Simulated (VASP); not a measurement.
# Optical-spectrum calculation, with input and output: KClO$_{2}$ (part 1 of 4)

System: KClO$_{2}$ (8 atoms in the cell).
Method: Kohn-Sham DFT of a periodic cell, LAK, VASP PAW PBE potentials, gw, no spin polarisation (VASP 6.6.1).

The structure derives from an entry of the Crystallography Open Database.

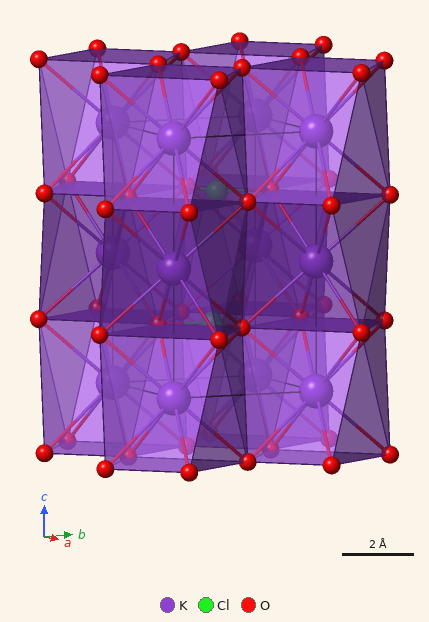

*The structure (polyhedral view of the cell of the calculation, seen slightly off an axis; polyhedra are completed across the faces of the cell).*

INCAR:
```
PREC = Accurate ; ENCUT = 600
EDIFF = 1E-6 ; ISMEAR = -1
SIGMA = 0.1 ; LREAL = F
LASPH = T ; NELM = 80
ALGO = Normal ; ISIF = 2
LWAVE = F ; LCHARG = F
METAGGA = LAK ; LMIXTAU = T
LOPTICS = T ; NBANDS = 52
NEDOS = 2000 ; CSHIFT = 0.1
```

KPOINTS:
```
Automatic mesh
0
Gamma
  6 6 4
```

POSCAR:
```
KClO2
1.0
    3.0723000000     -3.1899000000      0.0000000000
    3.0723000000      3.1899000000      0.0000000000
    0.0000000000      0.0000000000      7.3755000000
K Cl O
2 2 4
Direct
    0.0000000000      0.0000000000      0.5000000000
    0.0000000000      0.0000000000      0.0000000000
    0.4686100000      0.5313900000      0.7500000000
    0.5313900000      0.4686100000      0.2500000000
    0.8816000000      0.5310000000      0.2500000000
    0.1184000000      0.4690000000      0.7500000000
    0.5310000000      0.8816000000      0.7500000000
    0.4690000000      0.1184000000      0.2500000000
```

Hardware: 1 thread of Intel Xeon (Granite Rapids), 176 GiB of memory available, shared host.

Run as:
```bash
cat potpaw_PBE.64/K_sv_GW/POTCAR potpaw_PBE.64/Cl_GW/POTCAR potpaw_PBE.64/O_GW/POTCAR > POTCAR
mpirun -np 1 vasp_std > vasp.out
```

OSZICAR:
```
N       E                     dE             d eps       ncg     rms          rms(c)
DAV:   1     0.819414787937E+03    0.81941E+03   -0.24862E+04  4056   0.117E+03
DAV:   2     0.456482354190E+02   -0.77377E+03   -0.70511E+03  5352   0.464E+02
DAV:   3    -0.603344783889E+02   -0.10598E+03   -0.10206E+03  6760   0.189E+02
DAV:   4    -0.660446768061E+02   -0.57102E+01   -0.56308E+01  6824   0.537E+01
DAV:   5    -0.662262848879E+02   -0.18161E+00   -0.18131E+00  6576   0.899E+00    0.134E+01
DAV:   6    -0.317174150883E+02    0.34509E+02   -0.12376E+01  5696   0.245E+01    0.541E+00
DAV:   7    -0.252477202364E+02    0.64697E+01   -0.91083E+00  6104   0.207E+01    0.402E+00
DAV:   8    -0.295059502374E+02   -0.42582E+01   -0.40324E+00  5264   0.178E+01    0.199E+00
DAV:   9    -0.235173016610E+02    0.59886E+01   -0.16791E+00  4512   0.754E+00    0.106E+00
DAV:  10    -0.237949211528E+02   -0.27762E+00   -0.24498E-01  5632   0.357E+00    0.518E-01
DAV:  11    -0.242371999042E+02   -0.44228E+00   -0.14713E-01  5012   0.262E+00    0.265E-01
DAV:  12    -0.243126502086E+02   -0.75450E-01   -0.54747E-02  5808   0.190E+00    0.128E-01
DAV:  13    -0.243174011647E+02   -0.47510E-02   -0.14306E-02  5144   0.894E-01    0.118E-01
DAV:  14    -0.243145210650E+02    0.28801E-02   -0.39079E-03  5856   0.576E-01    0.578E-02
DAV:  15    -0.243189238899E+02   -0.44028E-02   -0.36352E-03  4376   0.454E-01    0.376E-02
DAV:  16    -0.243198774003E+02   -0.95351E-03   -0.61166E-04  5256   0.203E-01    0.135E-02
DAV:  17    -0.243198007138E+02    0.76686E-04   -0.27137E-04  4376   0.121E-01    0.703E-03
DAV:  18    -0.243199890741E+02   -0.18836E-03   -0.16076E-04  4380   0.933E-02    0.389E-03
DAV:  19    -0.243199941180E+02   -0.50438E-05   -0.19955E-05  5556   0.351E-02    0.206E-03
DAV:  20    -0.243199963845E+02   -0.22666E-05   -0.84042E-06  4844   0.219E-02    0.955E-04
DAV:  21    -0.243199985233E+02   -0.21387E-05   -0.10757E-06  4220   0.825E-03    0.532E-04
DAV:  22    -0.243199994818E+02   -0.95853E-06   -0.55944E-07  3624   0.828E-03
   1 F= -.24319999E+02 E0= -.24319999E+02  d E =-.275623E-06
 imaginary and real dielectric function
```

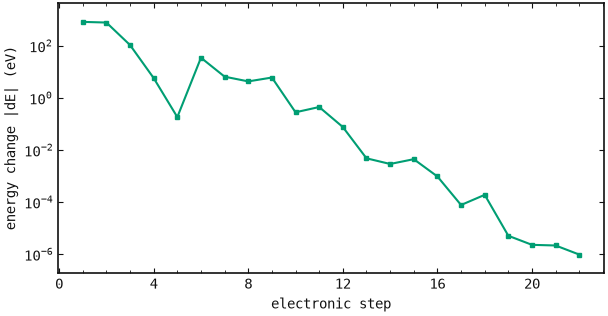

*Convergence of the self-consistent field: energy change |dE| against the electronic step.*

It takes 22 electronic steps. The density is held fixed in the first few steps, and dE rises again when its update begins.

Parts of OUTCAR:
```
PREC = Accurate
   ENCUT = 600
   EDIFF = 1E-6
   ISMEAR = -1
   LREAL = F
   LASPH = T
   NELM = 80
   ISIF = 2
   METAGGA = LAK

 ion  position               nearest neighbor table
   1  0.000  0.000  0.500-
   2  0.000  0.000  0.000-
   3  0.469  0.531  0.750-   6 1.57   7 1.57
   4  0.531  0.469  0.250-   5 1.57   8 1.57
   5  0.882  0.531  0.250-   4 1.57
   6  0.118  0.469  0.750-   3 1.57
   7  0.531  0.882  0.750-   3 1.57
   8  0.469  0.118  0.250-   4 1.57

  LATTYP: Found a base centered orthorhombic cell.
 ALAT       =     6.1446000000
 B/A-ratio  =     1.0382775120
 C/A-ratio  =     1.2003222342

  Lattice vectors:

 A1 = (   3.0723000000,  -3.1899000000,   0.0000000000)
 A2 = (   3.0723000000,   3.1899000000,   0.0000000000)
 A3 = (   0.0000000000,   0.0000000000,   7.3755000000)

Analysis of symmetry for initial positions (statically):
=====================================================================
 Subroutine PRICEL returns:
 Original cell was already a primitive cell.

 Routine SETGRP: Setting up the symmetry group for a
 base centered orthorhombic supercell.

 Subroutine GETGRP returns: Found  8 space group operations
 (whereof  4 operations were pure point group operations)
 out of a pool of  8 trial point group operations.

The static configuration has the point symmetry C_2h.
 The point group associated with its full space group is D_2h.

Analysis of symmetry for dynamics (positions and initial velocities):
=====================================================================
 Subroutine PRICEL returns:
 Original cell was already a primitive cell.

 Routine SETGRP: Setting up the symmetry group for a
 base centered orthorhombic supercell.

 Subroutine GETGRP returns: Found  8 space group operations
 (whereof  4 operations were pure point group operations)
 out of a pool of  8 trial point group operations.

The dynamic configuration has the point symmetry C_2h.
 The point group associated with its full space group is D_2h.

 Subroutine INISYM returns: Found  8 space group operations
 (whereof  4 operations are pure point group operations),
 and found     1 'primitive' translations

----------------------------------------------------------------------------------------

                                     Primitive cell

  volume of cell :     144.5647

  direct lattice vectors                    reciprocal lattice vectors
     3.072300000 -3.189900000  0.000000000     0.162744524 -0.156744726  0.000000000
     3.072300000  3.189900000  0.000000000     0.162744524  0.156744726  0.000000000
     0.000000000  0.000000000  7.375500000     0.000000000  0.000000000  0.135584028

  length of vectors
     4.428824822  4.428824822  7.375500000     0.225952847  0.225952847  0.135584028

  position of ions in fractional coordinates (direct lattice)
     0.000000000  0.000000000  0.500000000
     0.000000000  0.000000000  0.000000000
     0.468610000  0.531390000  0.750000000
     0.531390000  0.468610000  0.250000000
     0.881600000  0.531000000  0.250000000
     0.118400000  0.469000000  0.750000000
     0.531000000  0.881600000  0.750000000
     0.469000000  0.118400000  0.250000000

  ion indices of the primitive-cell ions
   primitive index   ion index
                 1           1
                 2           2
                 3           3
                 4           4
                 5           5
                 6           6
                 7           7
                 8           8

----------------------------------------------------------------------------------------

 KPOINTS: Automatic mesh

Automatic generation of k-mesh.
 Grid dimensions read from file:
 generate k-points for:    6    6    4

 Generating k-lattice:

  Cartesian coordinates                     Fractional coordinates (reciprocal lattice)
     0.027124087 -0.026124121  0.000000000     0.166666667 -0.000000000  0.000000000
     0.027124087  0.026124121  0.000000000    -0.000000000  0.166666667  0.000000000
     0.000000000  0.000000000  0.033896007     0.000000000  0.000000000  0.250000000

  Length of vectors
     0.037658808  0.037658808  0.033896007

  Shift w.r.t. Gamma in fractional coordinates (k-lattice)
     0.000000000  0.000000000  0.000000000

 Subroutine IBZKPT returns following result:
 ===========================================

 Found     39 irreducible k-points:

 Following reciprocal coordinates:
            Coordinates               Weight
  0.000000  0.000000  0.000000      1.000000
  0.166667  0.000000  0.000000      4.000000
  0.333333  0.000000  0.000000      4.000000
  0.500000 -0.000000  0.000000      2.000000
  0.166667  0.166667  0.000000      2.000000
  0.333333  0.166667  0.000000      4.000000
  0.500000  0.166667  0.000000      4.000000
 -0.333333  0.166667  0.000000      4.000000
 -0.166667  0.166667  0.000000      2.000000
  0.333333  0.333333  0.000000      2.000000
  0.500000  0.333333  0.000000      4.000000
 -0.333333  0.333333  0.000000      2.000000
  0.500000  0.500000  0.000000      1.000000
  0.000000  0.000000  0.250000      2.000000
  0.166667  0.000000  0.250000      8.000000
  0.333333  0.000000  0.250000      8.000000
  0.500000 -0.000000  0.250000      4.000000
  0.166667  0.166667  0.250000      4.000000
  0.333333  0.166667  0.250000      8.000000
  0.500000  0.166667  0.250000      8.000000
 -0.333333  0.166667  0.250000      8.000000
 -0.166667  0.166667  0.250000      4.000000
  0.333333  0.333333  0.250000      4.000000
  0.500000  0.333333  0.250000      8.000000
 [... further k-points ...]
   k-points           NKPTS =     39   k-points in BZ     NKDIM =     39   number of bands    NBANDS=     52
   number of dos      NEDOS =   2000   number of ions     NIONS =      8
   total plane-waves  NPLWV =  77760
   dimension x,y,z NGX =    36 NGY =   36 NGZ =   60
   dimension x,y,z NGXF=    72 NGYF=   72 NGZF=  120
   ions per type =               2   2   4
   NGX,Y,Z   is equivalent  to a cutoff of  13.51, 13.51, 13.52 a.u.
   NGXF,Y,Z  is equivalent  to a cutoff of  27.03, 27.03, 27.05 a.u.
 SYSTEM =  unknown system
   PREC   = accura    normal or accurate (medium, high low for compatibility)
   ISTART =      0    job   : 0-new  1-cont  2-samecut
   ICHARG =      2    charge: 1-file 2-atom 10-const
   ISPIN  =      1    spin polarized calculation?
   LNONCOLLINEAR =      F non collinear calculations
   LSORBIT =      F    spin-orbit coupling
   LASPH  =      T    aspherical Exc in radial PAW
   ENCUT  =  600.0 eV  44.10 Ry    6.64 a.u.   8.85  8.85 14.73*2*pi/ulx,y,z
   NELM   =     80;   NELMIN=  2; NELMDL= -5     # of ELM steps
   EDIFF  = 0.1E-05   stopping-criterion for ELM
   LREAL  =      F    real-space projection
   EDIFFG = 0.1E-04   stopping-criterion for IOM
   NSW    =      0    number of steps for IOM
   IBRION =     -1    ionic relax: 0-MD 1-quasi-New 2-CG
   NFREE  =      0    steps in history (QN), initial steepest desc. (CG)
   ISIF   =      2    stress and relaxation
   ISYM   =      2    0-nonsym 1-usesym 2-fastsym
   POTIM  = 0.5000    time-step for ionic-motion
   TEBEG  =    0.0;   TEEND  =   0.0 temperature during run
   PSTRESS=    0.0 pullay stress
   NELECT =      56.0000    total number of electrons
   NUPDOWN=      -1.0000    fix difference up-down
   EMIN   =  10.00;   EMAX   =-10.00  energy-range for DOS
   EFERMI =   0.00;   METHOD = LEGACY
   ISMEAR =    -1;   SIGMA  =   0.10  broadening in eV -4-tet -1-fermi 0-gaus
   EFERMI_NEDOS =   21; number of points for ismear=-14 and -15
   IALGO  =     38    algorithm
   IMIX   =      4    mixing-type and parameters
     AMIX     =   0.40;   BMIX     =  1.00
     AMIX_MAG =   1.60;   BMIX_MAG =  1.00
  volume/ion in A,a.u.               =      18.07       121.95
  Fermi-wavevector in a.u.,A,eV,Ry     =   1.193393  2.255186 19.377236  1.424187
  Thomas-Fermi vector in A             =   2.329408
   LORBIT       =      0    0 simple, 1 ext, 2 COOP (PROOUT), +10 PAW based schemes
   METAGGA = LAK    functional components
   LHFCALC =     F    Hartree Fock is set to
   AEXX    =    0.0000 exact exchange contribution
   IVDW    =     0    specifies the selected vdW correction
   LEPSILON=     F    determine dielectric tensor
   LRPA    =     F    only Hartree local field effects (RPA)
 non-spin polarized calculation
  energy-cutoff  :      600.00
  volume of cell :      144.56
 maximum number of plane-waves:      4848
   NGX = 17   NGY = 17   NGZ = 29

 number of electron      55.9999989 magnetization

 Free energy of the ion-electron system (eV)
  ---------------------------------------------------
  ext. energy  EPLUGINS =         0.00000000
  ---------------------------------------------------
  free energy    TOTEN  =       -24.31999948 eV

  energy without entropy =      -24.31999921  energy(sigma->0) =      -24.31999934

 E-fermi :   3.7685     XC(G=0):  -9.3739     alpha+bet :-15.1036

 val. band max:        2.3735554432   @ k =   0.0000   0.0000   0.0000
 cond. band min:       5.2175330015   @ k =   0.5000   0.5000   0.0000
 fundamental gap:      2.8439775583
 Fermi energy:         3.7685112199

 k-point     1 :       0.0000    0.0000    0.0000
  band No.  band energies     occupation
      1     -28.5152      2.00000
      2     -28.4812      2.00000
      3     -22.4513      2.00000
      4     -22.4339      2.00000
      5     -18.9411      2.00000
      6     -18.9392      2.00000
      7     -11.7909      2.00000
      8     -11.5702      2.00000
      9     -10.9696      2.00000
     10     -10.9190      2.00000
     11     -10.9040      2.00000
     12     -10.8807      2.00000
     13     -10.7982      2.00000
     14     -10.7681      2.00000
     15      -5.8518      2.00000
     16      -5.8256      2.00000
     17      -5.8191      2.00000
     18      -5.6444      2.00000
     19      -5.3424      2.00000
     20      -4.4397      2.00000
     21      -0.9807      2.00000
     22      -0.9367      2.00000
     23      -0.7967      2.00000
     24      -0.7473      2.00000
     25      -0.6180      2.00000
     26      -0.5364      2.00000
     27       1.8749      2.00000
     28       2.3736      2.00000
     29       6.0395      0.00000
     30       7.6523      0.00000
     31       7.9825      0.00000
     32       8.1632      0.00000
     33       8.1866      0.00000
     34       8.6121      0.00000
     35       8.7584      0.00000
     36      10.0092      0.00000
     37      10.3317      0.00000
     38      10.6508      0.00000
     39      11.0160      0.00000
     40      11.4582      0.00000

 k-point     2 :       0.1667    0.0000    0.0000
  band No.  band energies     occupation
      1     -28.5136      2.00000
      2     -28.4804      2.00000
      3     -22.4388      2.00000
      4     -22.4162      2.00000
      5     -18.9670      2.00000
      6     -18.9569      2.00000
      7     -11.8258      2.00000
      8     -11.6742      2.00000
      9     -10.9679      2.00000
     10     -10.9233      2.00000
     11     -10.9171      2.00000
     12     -10.8863      2.00000
     13     -10.8427      2.00000
     14     -10.7945      2.00000
     15      -5.9290      2.00000
     16      -5.8744      2.00000
     17      -5.4304      2.00000
     18      -5.3749      2.00000
     19      -5.2684      2.00000
     20      -4.4418      2.00000
     21      -1.0539      2.00000
     22      -0.9855      2.00000
     23      -0.9249      2.00000
     24      -0.6913      2.00000
     25      -0.5504      2.00000
     26      -0.5164      2.00000
     27       1.8353      2.00000
     28       2.2588      2.00000
     29       6.1320      0.00000
     30       7.2295      0.00000
     31       7.6824      0.00000
     32       7.7401      0.00000
     33       8.3194      0.00000
     34       8.8019      0.00000
     35       8.9499      0.00000
     36      10.1859      0.00000
     37      10.2528      0.00000
     38      10.6057      0.00000
     39      10.7546      0.00000
     40      11.4365      0.00000

 k-point     3 :       0.3333    0.0000    0.0000
  band No.  band energies     occupation
      1     -28.5104      2.00000
      2     -28.4788      2.00000
      3     -22.4132      2.00000
      4     -22.3805      2.00000
      5     -19.0128      2.00000
      6     -18.9998      2.00000
      7     -11.9341      2.00000
      8     -11.8193      2.00000
      9     -11.0050      2.00000
     10     -10.9750      2.00000
     11     -10.9640      2.00000
     12     -10.8899      2.00000
     13     -10.8841      2.00000
     14     -10.7864      2.00000
     15      -5.9290      2.00000
     16      -5.8572      2.00000
     17      -5.1094      2.00000
     18      -4.9011      2.00000
     19      -4.8723      2.00000
     20      -4.4510      2.00000
     21      -1.1180      2.00000
     22      -1.0101      2.00000
     23      -0.9985      2.00000
     24      -0.7492      2.00000
     25      -0.5885      2.00000
     26      -0.4252      2.00000
     27       1.7794      2.00000
     28       2.0265      2.00000
     29       5.8562      0.00000
     30       6.3985      0.00000
     31       7.1298      0.00000
     32       7.5859      0.00000
     33       8.6373      0.00000
     34       9.1688      0.00000
     35       9.2855      0.00000
     36      10.0437      0.00000
     37      10.1397      0.00000
     38      10.5421      0.00000
     39      10.7712      0.00000
     40      11.2222      0.00000

 k-point     4 :       0.5000   -0.0000    0.0000
  band No.  band energies     occupation
      1     -28.5087      2.00000
      2     -28.4780      2.00000
      3     -22.4001      2.00000
      4     -22.3622      2.00000
      5     -19.0348      2.00000
      6     -19.0231      2.00000
      7     -12.0103      2.00000
      8     -11.8607      2.00000
      9     -11.0677      2.00000
     10     -11.0013      2.00000
     11     -10.9614      2.00000
     12     -10.8897      2.00000
     13     -10.8821      2.00000
     14     -10.7822      2.00000
     15      -5.9340      2.00000
     16      -5.8280      2.00000
     17      -5.0219      2.00000
     18      -4.6743      2.00000
     19      -4.6084      2.00000
     20      -4.4602      2.00000
     21      -1.0864      2.00000
     22      -1.0844      2.00000
     23      -0.9217      2.00000
     24      -0.7333      2.00000
     25      -0.6678      2.00000
     26      -0.4425      2.00000
     27       1.7741      2.00000
     28       1.8965      2.00000
     29       5.4353      0.00000
     30       5.9775      0.00000
     31       7.1892      0.00000
     32       7.5279      0.00000
     33       9.0499      0.00000
     34       9.3077      0.00000
     35       9.3177      0.00000
     36       9.7051      0.00000
     37      10.1515      0.00000
     38      10.4739      0.00000
     39      10.8922      0.00000
     40      11.1798      0.00000
```

The VASP run behind this (8 atoms in its input) needed 11 min of wall time on one MPI rank of Intel Xeon 6975P-C (Granite Rapids). The machine was shared with other jobs.
